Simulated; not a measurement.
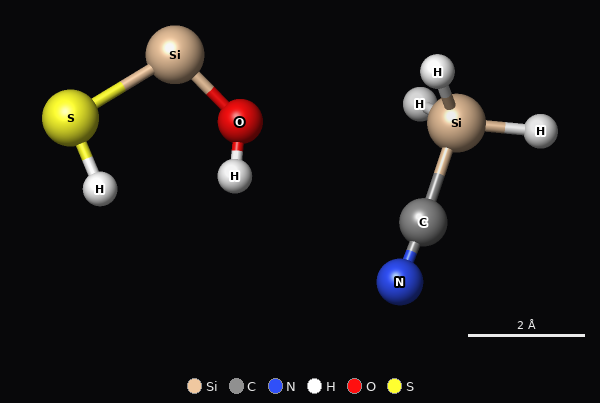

**Figure 1.** The input geometry (ball-and-stick view, seen at a tilt). Bond lengths as drawn: C–N 1.15 Å, C–Si 1.87 Å, H–O 0.96 Å, H–S 1.33 Å, H–Si 1.46 to 1.47 Å, O–Si 1.62 Å and S–Si 2.19 Å.

# Single-point calculation, with input and output: CH$_{5}$NOSSi$_{2}$

CH$_{5}$NOSSi$_{2}$, computed with r2SCAN/pcseg-1, RKS, dispersion D4.

Input file
```yaml
crystal:
  periodic: [false, false, false]
  atoms:
    - symbol: Si
      position_ang: [2.017450, -0.314930, -0.044320]
    - symbol: C
      position_ang: [1.042040, -0.363270, 1.550540]
    - symbol: "N"
      position_ang: [0.397350, -0.382780, 2.498480]
    - symbol: H
      position_ang: [3.403380, -0.544300, 0.380200]
    - symbol: H
      position_ang: [1.857130, 1.018850, -0.612300]
    - symbol: H
      position_ang: [1.538100, -1.411540, -0.877800]
    - symbol: O
      position_ang: [-1.629050, 0.268980, -0.796680]
    - symbol: Si
      position_ang: [-2.463450, 0.740240, -2.099930]
    - symbol: S
      position_ang: [-4.496700, 1.022670, -1.333850]
    - symbol: H
      position_ang: [-1.946350, 0.137350, 0.101510]
    - symbol: H
      position_ang: [-4.287160, 0.718510, -0.055050]
basis:
  gaussian:
    orbitals: pcseg-1.json
hamiltonian:
  xc: r2scan
  dispersion: d4
```

Run on 1 thread of Intel Xeon @ 2.50GHz (Skylake/Cascade Lake), 189 GiB of memory available, shared host.

Run as:
```bash
dft run run.yaml --threads 1 --pin off --max-ram 2610MiB --events-out events.jsonl --progress --plain --runs-dir runs
```

Log
```
Functional definition: r2SCAN
  name "r2SCAN"
  parameter k0 = 0.174
  parameter k1 = 0.065
  parameter a1 = 4.9479
  exchange = r2scan_x(k0 = k0, k1 = k1, a1 = a1)
  correlation = r2scan_c
1370 factors; their error is unknown
mean field evaluation 1: about -31230.4674 eV, gradient 6.6e1 eV
mean field evaluation 2: about -31191.8837 eV, gradient 1.4e2 eV
mean field evaluation 4: about -31238.9787 eV, gradient 1.1e1 eV
mean field evaluation 8: about -31239.3431 eV, gradient 9.5e-2 eV
mean field evaluation 16: about -31239.2623 eV, gradient 2.9e-5 eV
mean field -31239.26229571 eV, -1148.0217146347 hartree, gradient 2.9e-5 eV, S^2 0.000000; 0 other end points of the search recorded, 0 dependent functions left out
reference -31239.26230980 eV, -1148.0217151525 hartree; 35, 35 occupied and 86, 86 virtual orbitals, 1370 factors
Total energy: -31239.32786827 eV, -1148.0241243818 hartree
```

Key numbers

- outcome: converged
- total energy: −1148.024124 hartree
- SCF energy: −1148.021715 hartree
- dispersion energy: −0.002409 hartree
- basis functions: 121
- SCF solution under orbital rotations: stable
- wall time: 11 s
- peak memory: 0.19 GiB
